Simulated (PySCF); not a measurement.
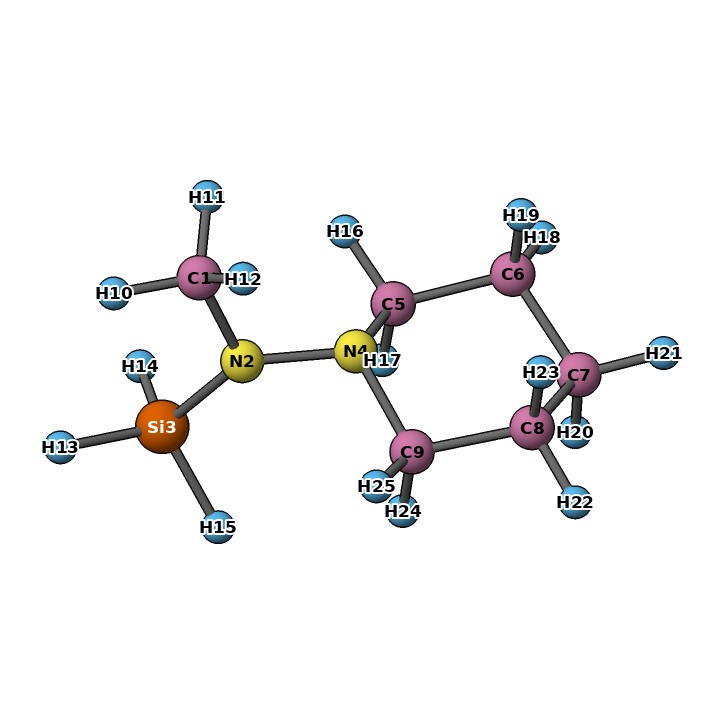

The questions are on isotropic NMR shieldings of the C atoms. The geometry was computed by an optimisation with GFN2-xTB. No frequency run is at hand to confirm it as a minimum. Properties computed with GIAO PBE0/pcSseg-1 NMR shielding, non-relativistic, gas phase (PySCF 2.14.0).

Give the isotropic NMR shieldings of the C atoms atom by atom.

```csv
atom,σ (ppm)
C1,143.4
C5,129.4
C6,155.2
C7,158.6
C8,155.3
C9,129.2
```

The geometry is semi-empirical. Around Si such bond lengths and angles can be off by a tenth of an ångström or more and by several degrees, and values that hang on the shape move with them.

Timing: the PBE0/pcSseg-1 NMR shielding run behind this (25 atoms in its input) took 53 s of wall time on one thread of Arm Neoverse V1, with a peak memory of 1.2 GiB. The host was shared with other jobs.
